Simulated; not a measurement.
## CH8FNSi: molecular dynamics (part 1 of 3)

- system: CH8FNSi
- method: RKS BLYP-D4/def2-SVP

It belongs to a series of runs on one base structure; here: dynamics from the highest image of the converged band. Figures and captions count atoms from 1; the log counts them from 0 in places.

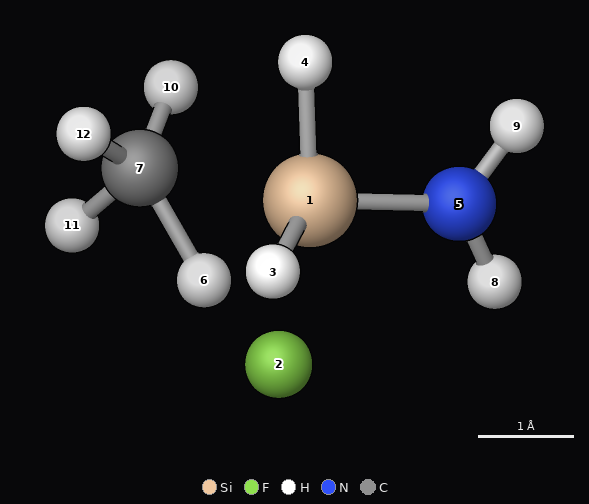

Figure 1. The structure as given in the input (ball-and-stick view, seen at a tilt; atoms are numbered from 1 in the order of the input). Bond lengths as drawn: C–H 1.11 to 1.36 Å, H–N 1.02 Å, H–Si 1.49 to 1.51 Å and N–Si 1.72 Å.

**The input**
```yaml
crystal:
  periodic: [false, false, false]
  atoms:
    - { symbol: Si, position_ang: [-0.747698, -0.02543, 0.226377] }
    - { symbol: F, position_ang: [0.314857, -1.724716, -0.085237] }
    - { symbol: H, position_ang: [-1.883114, -0.714444, -0.457708] }
    - { symbol: H, position_ang: [-1.144923, 1.433928, 0.249864] }
    - { symbol: "N", position_ang: [-0.343231, -0.230122, 1.887515] }
    - { symbol: H, position_ang: [0.668809, -0.768338, -0.724028] }
    - { symbol: C, position_ang: [0.742649, 0.47455, -1.274418] }
    - { symbol: H, position_ang: [0.061696, -1.090695, 2.256697] }
    - { symbol: H, position_ang: [-0.441435, 0.523669, 2.567434] }
    - { symbol: H, position_ang: [1.2922, 1.279202, -0.753071] }
    - { symbol: H, position_ang: [1.479162, -0.063118, -1.919147] }
    - { symbol: H, position_ang: [0.00103, 0.905514, -1.974279] }
basis:
  gaussian: { orbitals: def2-SVP }
hamiltonian:
  xc: blyp
  dispersion: d4
md:
  timestep: 0.5
  n_steps: 200
  ensemble: nve
  temperature: 100.0
  initial_velocities: maxwell_boltzmann
  seed: 11556
```

Run as:
```bash
dft run input.yaml --threads 2 --pin off --max-ram 3072MiB --backend cpu --events-out ev --progress --plain --runs-dir out
```

**What the program printed**
```
Engine: dft, x86_64-unknown-linux-gnu
Functional definition: BLYP
  parameter beta = 0.0042
  parameter a = 0.04918
  parameter b = 0.132
  parameter c = 0.2533
  parameter d = 0.349
  exchange = b88_x(beta = beta)
  correlation = lyp_c(a = a, b = b, c = c, d = d)
1138 factors; their error is unknown
mean field evaluation 1: about -13228.7983 eV, gradient 8.2e1 eV
mean field evaluation 2: about -13194.3039 eV, gradient 1.4e2 eV
mean field evaluation 4: about -13242.5815 eV, gradient 1.2e1 eV
mean field evaluation 8: about -13242.9090 eV, gradient 2.9e-1 eV
mean field evaluation 16: about -13242.8426 eV, gradient 1.6e-4 eV
mean field -13242.84264407 eV, -486.6654908484 hartree, gradient 6.4e-5 eV, S^2 0.000000; 0 other end points of the search recorded, 0 dependent functions left out
the calculation of the forces begins
reference -13242.84298294 eV, -486.6655033018 hartree; 22, 22 occupied and 78, 78 virtual orbitals, 1138 factors
md step     0: t =     0.00 fs  T =   100.0 K  F+E_penalty+E_count = -13243.29011520 eV  E_kin = 0.129260 eV  conserved = -13243.16085520 eV  (28 SCF iters)
these checks for a lower state are left out or cut short: starts, cluster_reference, orbital_swaps, neighbouring_geometries, increment
1138 factors; their error is unknown
mean field -13242.83934416 eV, -486.6653695791 hartree, gradient 1.7e-5 eV, S^2 0.000000; 0 other end points of the search recorded, 0 dependent functions left out
the calculation of the forces begins
reference -13242.83968302 eV, -486.6653820318 hartree; 22, 22 occupied and 78, 78 virtual orbitals, 1138 factors
md step     1: t =     0.50 fs  T =    97.7 K  F+E_penalty+E_count = -13243.28705820 eV  E_kin = 0.126243 eV  conserved = -13243.16081568 eV  (32 SCF iters)
[... from here on the SCF iterations and repeated set-up lines of each step are left out, up to the last step ...]
md step     2: t =     1.00 fs  T =    91.4 K  F+E_penalty+E_count = -13243.27889939 eV  E_kin = 0.118206 eV  conserved = -13243.16069363 eV  (31 SCF iters)
md step     3: t =     1.50 fs  T =    82.8 K  F+E_penalty+E_count = -13243.26757414 eV  E_kin = 0.107048 eV  conserved = -13243.16052604 eV  (31 SCF iters)
md step     4: t =     2.00 fs  T =    73.8 K  F+E_penalty+E_count = -13243.25571769 eV  E_kin = 0.095349 eV  conserved = -13243.16036910 eV  (32 SCF iters)
md step     5: t =     2.50 fs  T =    66.1 K  F+E_penalty+E_count = -13243.24578211 eV  E_kin = 0.085504 eV  conserved = -13243.16027791 eV  (31 SCF iters)
md step     6: t =     3.00 fs  T =    61.1 K  F+E_penalty+E_count = -13243.23919586 eV  E_kin = 0.078917 eV  conserved = -13243.16027925 eV  (32 SCF iters)
md step     7: t =     3.50 fs  T =    58.5 K  F+E_penalty+E_count = -13243.23595356 eV  E_kin = 0.075594 eV  conserved = -13243.16035984 eV  (31 SCF iters)
md step     8: t =     4.00 fs  T =    57.5 K  F+E_penalty+E_count = -13243.23481524 eV  E_kin = 0.074340 eV  conserved = -13243.16047514 eV  (31 SCF iters)
md step     9: t =     4.50 fs  T =    56.8 K  F+E_penalty+E_count = -13243.23398435 eV  E_kin = 0.073411 eV  conserved = -13243.16057304 eV  (32 SCF iters)
md step    10: t =     5.00 fs  T =    55.2 K  F+E_penalty+E_count = -13243.23191077 eV  E_kin = 0.071293 eV  conserved = -13243.16061733 eV  (31 SCF iters)
md step    11: t =     5.50 fs  T =    52.0 K  F+E_penalty+E_count = -13243.22786221 eV  E_kin = 0.067264 eV  conserved = -13243.16059860 eV  (32 SCF iters)
md step    12: t =     6.00 fs  T =    47.6 K  F+E_penalty+E_count = -13243.22208639 eV  E_kin = 0.061555 eV  conserved = -13243.16053181 eV  (31 SCF iters)
md step    13: t =     6.50 fs  T =    42.7 K  F+E_penalty+E_count = -13243.21559519 eV  E_kin = 0.055151 eV  conserved = -13243.16044468 eV  (32 SCF iters)
md step    14: t =     7.00 fs  T =    38.2 K  F+E_penalty+E_count = -13243.20973637 eV  E_kin = 0.049370 eV  conserved = -13243.16036596 eV  (32 SCF iters)
md step    15: t =     7.50 fs  T =    35.1 K  F+E_penalty+E_count = -13243.20574032 eV  E_kin = 0.045423 eV  conserved = -13243.16031775 eV  (33 SCF iters)
md step    16: t =     8.00 fs  T =    34.1 K  F+E_penalty+E_count = -13243.20437790 eV  E_kin = 0.044069 eV  conserved = -13243.16030890 eV  (32 SCF iters)
md step    17: t =     8.50 fs  T =    35.2 K  F+E_penalty+E_count = -13243.20580745 eV  E_kin = 0.045471 eV  conserved = -13243.16033666 eV  (29 SCF iters)
md step    18: t =     9.00 fs  T =    38.1 K  F+E_penalty+E_count = -13243.20961057 eV  E_kin = 0.049222 eV  conserved = -13243.16038906 eV  (32 SCF iters)
md step    19: t =     9.50 fs  T =    42.2 K  F+E_penalty+E_count = -13243.21497659 eV  E_kin = 0.054527 eV  conserved = -13243.16044915 eV  (32 SCF iters)
md step    20: t =    10.00 fs  T =    46.8 K  F+E_penalty+E_count = -13243.22096539 eV  E_kin = 0.060464 eV  conserved = -13243.16050153 eV  (32 SCF iters)
md step    21: t =    10.50 fs  T =    51.2 K  F+E_penalty+E_count = -13243.22676323 eV  E_kin = 0.066229 eV  conserved = -13243.16053383 eV  (32 SCF iters)
md step    22: t =    11.00 fs  T =    55.2 K  F+E_penalty+E_count = -13243.23187704 eV  E_kin = 0.071337 eV  conserved = -13243.16053987 eV  (31 SCF iters)
md step    23: t =    11.50 fs  T =    58.6 K  F+E_penalty+E_count = -13243.23623304 eV  E_kin = 0.075714 eV  conserved = -13243.16051911 eV  (32 SCF iters)
md step    24: t =    12.00 fs  T =    61.7 K  F+E_penalty+E_count = -13243.24018145 eV  E_kin = 0.079705 eV  conserved = -13243.16047655 eV  (32 SCF iters)
md step    25: t =    12.50 fs  T =    65.0 K  F+E_penalty+E_count = -13243.24440889 eV  E_kin = 0.083985 eV  conserved = -13243.16042368 eV  (31 SCF iters)
md step    26: t =    13.00 fs  T =    69.1 K  F+E_penalty+E_count = -13243.24974921 eV  E_kin = 0.089371 eV  conserved = -13243.16037859 eV  (32 SCF iters)
md step    27: t =    13.50 fs  T =    74.7 K  F+E_penalty+E_count = -13243.25689914 eV  E_kin = 0.096538 eV  conserved = -13243.16036136 eV  (31 SCF iters)
md step    28: t =    14.00 fs  T =    81.8 K  F+E_penalty+E_count = -13243.26611146 eV  E_kin = 0.105726 eV  conserved = -13243.16038508 eV  (32 SCF iters)
md step    29: t =    14.50 fs  T =    90.2 K  F+E_penalty+E_count = -13243.27700351 eV  E_kin = 0.116557 eV  conserved = -13243.16044654 eV  (30 SCF iters)
md step    30: t =    15.00 fs  T =    99.1 K  F+E_penalty+E_count = -13243.28860912 eV  E_kin = 0.128083 eV  conserved = -13243.16052615 eV  (31 SCF iters)
md step    31: t =    15.50 fs  T =   107.6 K  F+E_penalty+E_count = -13243.29968073 eV  E_kin = 0.139084 eV  conserved = -13243.16059630 eV  (31 SCF iters)
md step    32: t =    16.00 fs  T =   114.9 K  F+E_penalty+E_count = -13243.30911164 eV  E_kin = 0.148477 eV  conserved = -13243.16063435 eV  (31 SCF iters)
md step    33: t =    16.50 fs  T =   120.4 K  F+E_penalty+E_count = -13243.31629029 eV  E_kin = 0.155659 eV  conserved = -13243.16063145 eV  (31 SCF iters)
md step    34: t =    17.00 fs  T =   124.3 K  F+E_penalty+E_count = -13243.32125496 eV  E_kin = 0.160664 eV  conserved = -13243.16059061 eV  (31 SCF iters)
md step    35: t =    17.50 fs  T =   127.0 K  F+E_penalty+E_count = -13243.32464439 eV  E_kin = 0.164119 eV  conserved = -13243.16052541 eV  (31 SCF iters)
md step    36: t =    18.00 fs  T =   129.2 K  F+E_penalty+E_count = -13243.32750442 eV  E_kin = 0.167054 eV  conserved = -13243.16045071 eV  (29 SCF iters)
md step    37: t =    18.50 fs  T =   132.0 K  F+E_penalty+E_count = -13243.33105645 eV  E_kin = 0.170677 eV  conserved = -13243.16037978 eV  (30 SCF iters)
md step    38: t =    19.00 fs  T =   136.3 K  F+E_penalty+E_count = -13243.33648382 eV  E_kin = 0.176160 eV  conserved = -13243.16032335 eV  (30 SCF iters)
md step    39: t =    19.50 fs  T =   142.7 K  F+E_penalty+E_count = -13243.34475076 eV  E_kin = 0.184460 eV  conserved = -13243.16029070 eV  (30 SCF iters)
md step    40: t =    20.00 fs  T =   151.7 K  F+E_penalty+E_count = -13243.35644044 eV  E_kin = 0.196150 eV  conserved = -13243.16029054 eV  (30 SCF iters)
md step    41: t =    20.50 fs  T =   163.5 K  F+E_penalty+E_count = -13243.37160884 eV  E_kin = 0.211280 eV  conserved = -13243.16032890 eV  (29 SCF iters)
md step    42: t =    21.00 fs  T =   177.4 K  F+E_penalty+E_count = -13243.38969399 eV  E_kin = 0.229290 eV  conserved = -13243.16040359 eV  (30 SCF iters)
md step    43: t =    21.50 fs  T =   192.7 K  F+E_penalty+E_count = -13243.40955691 eV  E_kin = 0.249057 eV  conserved = -13243.16049957 eV  (30 SCF iters)
md step    44: t =    22.00 fs  T =   208.2 K  F+E_penalty+E_count = -13243.42971681 eV  E_kin = 0.269125 eV  conserved = -13243.16059142 eV  (31 SCF iters, 3 dispersion substeps)
md step    45: t =    22.50 fs  T =   222.9 K  F+E_penalty+E_count = -13243.44875640 eV  E_kin = 0.288107 eV  conserved = -13243.16064960 eV  (31 SCF iters, 3 dispersion substeps)
md step    46: t =    23.00 fs  T =   236.1 K  F+E_penalty+E_count = -13243.46578028 eV  E_kin = 0.305128 eV  conserved = -13243.16065238 eV  (30 SCF iters, 3 dispersion substeps)
md step    47: t =    23.50 fs  T =   247.7 K  F+E_penalty+E_count = -13243.48073838 eV  E_kin = 0.320139 eV  conserved = -13243.16059937 eV  (30 SCF iters, 3 dispersion substeps)
md step    48: t =    24.00 fs  T =   258.3 K  F+E_penalty+E_count = -13243.49444383 eV  E_kin = 0.333932 eV  conserved = -13243.16051134 eV  (30 SCF iters, 3 dispersion substeps)
md step    49: t =    24.50 fs  T =   269.1 K  F+E_penalty+E_count = -13243.50825349 eV  E_kin = 0.347830 eV  conserved = -13243.16042345 eV  (31 SCF iters, 3 dispersion substeps)
md step    50: t =    25.00 fs  T =   281.0 K  F+E_penalty+E_count = -13243.52352789 eV  E_kin = 0.363157 eV  conserved = -13243.16037041 eV  (30 SCF iters, 3 dispersion substeps)
md step    51: t =    25.50 fs  T =   294.6 K  F+E_penalty+E_count = -13243.54110606 eV  E_kin = 0.380736 eV  conserved = -13243.16037018 eV  (31 SCF iters, 3 dispersion substeps)
md step    52: t =    26.00 fs  T =   309.9 K  F+E_penalty+E_count = -13243.56102745 eV  E_kin = 0.400609 eV  conserved = -13243.16041813 eV  (31 SCF iters, 3 dispersion substeps)
md step    53: t =    26.50 fs  T =   326.6 K  F+E_penalty+E_count = -13243.58259414 eV  E_kin = 0.422101 eV  conserved = -13243.16049293 eV  (31 SCF iters, 3 dispersion substeps)
md step    54: t =    27.00 fs  T =   343.6 K  F+E_penalty+E_count = -13243.60469348 eV  E_kin = 0.444126 eV  conserved = -13243.16056795 eV  (31 SCF iters, 3 dispersion substeps)
md step    55: t =    27.50 fs  T =   360.2 K  F+E_penalty+E_count = -13243.62620479 eV  E_kin = 0.465582 eV  conserved = -13243.16062280 eV  (30 SCF iters, 3 dispersion substeps)
md step    56: t =    28.00 fs  T =   375.7 K  F+E_penalty+E_count = -13243.64632190 eV  E_kin = 0.485674 eV  conserved = -13243.16064760 eV  (28 SCF iters, 3 dispersion substeps)
md step    57: t =    28.50 fs  T =   390.0 K  F+E_penalty+E_count = -13243.66471195 eV  E_kin = 0.504069 eV  conserved = -13243.16064326 eV  (31 SCF iters, 3 dispersion substeps)
md step    58: t =    29.00 fs  T =   403.0 K  F+E_penalty+E_count = -13243.68150700 eV  E_kin = 0.520889 eV  conserved = -13243.16061766 eV  (30 SCF iters, 3 dispersion substeps)
md step    59: t =    29.50 fs  T =   415.1 K  F+E_penalty+E_count = -13243.69717619 eV  E_kin = 0.536594 eV  conserved = -13243.16058242 eV  (30 SCF iters, 3 dispersion substeps)
md step    60: t =    30.00 fs  T =   426.9 K  F+E_penalty+E_count = -13243.71233708 eV  E_kin = 0.551788 eV  conserved = -13243.16054886 eV  (31 SCF iters, 3 dispersion substeps)
md step    61: t =    30.50 fs  T =   438.7 K  F+E_penalty+E_count = -13243.72756566 eV  E_kin = 0.567039 eV  conserved = -13243.16052654 eV  (30 SCF iters, 3 dispersion substeps)
md step    62: t =    31.00 fs  T =   450.8 K  F+E_penalty+E_count = -13243.74323877 eV  E_kin = 0.582716 eV  conserved = -13243.16052267 eV  (29 SCF iters, 3 dispersion substeps)
md step    63: t =    31.50 fs  T =   463.3 K  F+E_penalty+E_count = -13243.75941530 eV  E_kin = 0.598872 eV  conserved = -13243.16054352 eV  (29 SCF iters, 3 dispersion substeps)
md step    64: t =    32.00 fs  T =   475.9 K  F+E_penalty+E_count = -13243.77574617 eV  E_kin = 0.615155 eV  conserved = -13243.16059138 eV  (30 SCF iters, 3 dispersion substeps)
md step    65: t =    32.50 fs  T =   488.0 K  F+E_penalty+E_count = -13243.79144689 eV  E_kin = 0.630786 eV  conserved = -13243.16066068 eV  (31 SCF iters, 3 dispersion substeps)
md step    66: t =    33.00 fs  T =   498.7 K  F+E_penalty+E_count = -13243.80540886 eV  E_kin = 0.644677 eV  conserved = -13243.16073192 eV  (31 SCF iters, 3 dispersion substeps)
md step    67: t =    33.50 fs  T =   507.3 K  F+E_penalty+E_count = -13243.81652104 eV  E_kin = 0.655747 eV  conserved = -13243.16077421 eV  (31 SCF iters, 3 dispersion substeps)
md step    68: t =    34.00 fs  T =   513.2 K  F+E_penalty+E_count = -13243.82415032 eV  E_kin = 0.663392 eV  conserved = -13243.16075830 eV  (30 SCF iters, 3 dispersion substeps)
md step    69: t =    34.50 fs  T =   516.7 K  F+E_penalty+E_count = -13243.82857806 eV  E_kin = 0.667903 eV  conserved = -13243.16067469 eV  (30 SCF iters, 3 dispersion substeps)
md step    70: t =    35.00 fs  T =   518.8 K  F+E_penalty+E_count = -13243.83113259 eV  E_kin = 0.670589 eV  conserved = -13243.16054319 eV  (30 SCF iters, 3 dispersion substeps)
md step    71: t =    35.50 fs  T =   521.0 K  F+E_penalty+E_count = -13243.83387230 eV  E_kin = 0.673464 eV  conserved = -13243.16040850 eV  (31 SCF iters, 3 dispersion substeps)
md step    72: t =    36.00 fs  T =   525.0 K  F+E_penalty+E_count = -13243.83889221 eV  E_kin = 0.678570 eV  conserved = -13243.16032181 eV  (31 SCF iters, 3 dispersion substeps)
md step    73: t =    36.50 fs  T =   531.7 K  F+E_penalty+E_count = -13243.84753461 eV  E_kin = 0.687217 eV  conserved = -13243.16031774 eV  (30 SCF iters, 3 dispersion substeps)
md step    74: t =    37.00 fs  T =   541.1 K  F+E_penalty+E_count = -13243.85985557 eV  E_kin = 0.699457 eV  conserved = -13243.16039847 eV  (30 SCF iters, 3 dispersion substeps)
md step    75: t =    37.50 fs  T =   552.4 K  F+E_penalty+E_count = -13243.87458903 eV  E_kin = 0.714056 eV  conserved = -13243.16053343 eV  (27 SCF iters, 3 dispersion substeps)
md step    76: t =    38.00 fs  T =   563.9 K  F+E_penalty+E_count = -13243.88961733 eV  E_kin = 0.728944 eV  conserved = -13243.16067297 eV  (31 SCF iters, 3 dispersion substeps)
md step    77: t =    38.50 fs  T =   574.0 K  F+E_penalty+E_count = -13243.90273840 eV  E_kin = 0.741970 eV  conserved = -13243.16076800 eV  (31 SCF iters, 3 dispersion substeps)
md step    78: t =    39.00 fs  T =   581.5 K  F+E_penalty+E_count = -13243.91242882 eV  E_kin = 0.751640 eV  conserved = -13243.16078844 eV  (31 SCF iters, 3 dispersion substeps)
md step    79: t =    39.50 fs  T =   586.1 K  F+E_penalty+E_count = -13243.91833422 eV  E_kin = 0.757606 eV  conserved = -13243.16072845 eV  (31 SCF iters, 3 dispersion substeps)
md step    80: t =    40.00 fs  T =   588.5 K  F+E_penalty+E_count = -13243.92135527 eV  E_kin = 0.760744 eV  conserved = -13243.16061119 eV  (31 SCF iters, 3 dispersion substeps)
md step    81: t =    40.50 fs  T =   590.1 K  F+E_penalty+E_count = -13243.92330020 eV  E_kin = 0.762822 eV  conserved = -13243.16047788 eV  (31 SCF iters, 3 dispersion substeps)
md step    82: t =    41.00 fs  T =   592.5 K  F+E_penalty+E_count = -13243.92623815 eV  E_kin = 0.765864 eV  conserved = -13243.16037408 eV  (31 SCF iters, 3 dispersion substeps)
md step    83: t =    41.50 fs  T =   596.8 K  F+E_penalty+E_count = -13243.93179445 eV  E_kin = 0.771465 eV  conserved = -13243.16032979 eV  (31 SCF iters, 3 dispersion substeps)
md step    84: t =    42.00 fs  T =   603.7 K  F+E_penalty+E_count = -13243.94068467 eV  E_kin = 0.780336 eV  conserved = -13243.16034825 eV  (30 SCF iters, 3 dispersion substeps)
md step    85: t =    42.50 fs  T =   612.9 K  F+E_penalty+E_count = -13243.95265930 eV  E_kin = 0.792251 eV  conserved = -13243.16040831 eV  (30 SCF iters, 3 dispersion substeps)
md step    86: t =    43.00 fs  T =   623.8 K  F+E_penalty+E_count = -13243.96680843 eV  E_kin = 0.806326 eV  conserved = -13243.16048271 eV  (30 SCF iters, 3 dispersion substeps)
md step    87: t =    43.50 fs  T =   635.5 K  F+E_penalty+E_count = -13243.98198782 eV  E_kin = 0.821438 eV  conserved = -13243.16055001 eV  (29 SCF iters, 3 dispersion substeps)
md step    88: t =    44.00 fs  T =   647.2 K  F+E_penalty+E_count = -13243.99715688 eV  E_kin = 0.836557 eV  conserved = -13243.16060004 eV  (29 SCF iters, 3 dispersion substeps)
md step    89: t =    44.50 fs  T =   658.3 K  F+E_penalty+E_count = -13244.01154616 eV  E_kin = 0.850916 eV  conserved = -13243.16063026 eV  (29 SCF iters, 3 dispersion substeps)
md step    90: t =    45.00 fs  T =   668.5 K  F+E_penalty+E_count = -13244.02469930 eV  E_kin = 0.864058 eV  conserved = -13243.16064109 eV  (29 SCF iters, 3 dispersion substeps)
```

Run time: the BLYP-D4/def2-SVP dynamics run behind this (12 atoms in its input) took 5.3 min on 2 threads of Intel Xeon Platinum 8488C (Sapphire Rapids), with a peak memory of 0.15 GiB. The host was shared with other jobs. The program was a development build.
